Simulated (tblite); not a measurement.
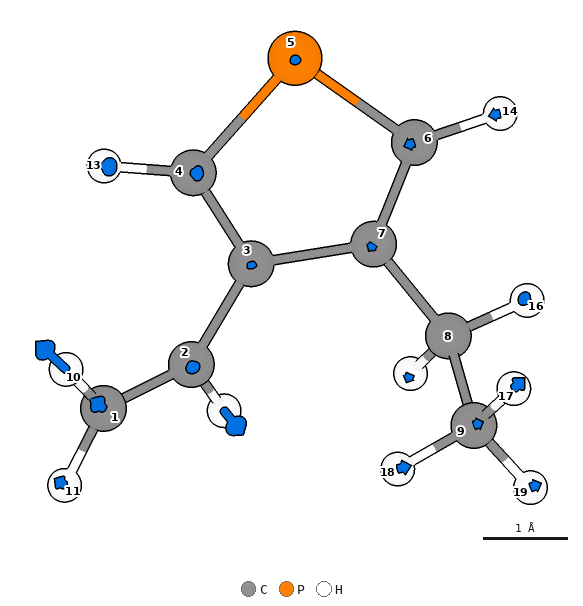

A relaxation of C8H10P (charge −1). The starting structure is drawn; blue arrows show the displacements, at their true length. The two geometries are superimposed by the best rigid fit.

Style: ball-and-stick. Shown face on.

Level of theory: tblite 0.8.0, GFN2-xTB geometry optimisation, gas phase. 

### Atoms of which element are displaced furthest, and by how much?

Hydrogen: up to 0.74 Å, against 0.28 Å for carbon.

### What happened in the run?

The energy falls by 15.4 kcal/mol in 101 geometry steps. The largest move after the best rigid fit is that of an H atom, 0.74 Å. By element the largest moves are H 0.74 Å, C 0.28 Å, P 0.11 Å. Near-neighbour distances that change, for instance: C–P 1.851 → 1.730 Å, C–P 1.854 → 1.752 Å, C–C 1.497 → 1.422 Å, C–C 1.347 → 1.373 Å. Among the angles between lasting bonds that change: P–C–C 106.8° → 113.4°, C–C–P 107.7° → 113.9°, C–C–C 117.7° → 112.4°. Among other motions, torsion angles change about C–C by about 30°. The run took 0.83 s on 1 thread of Intel(R) Xeon(R) Platinum 8488C, with other jobs on the host.
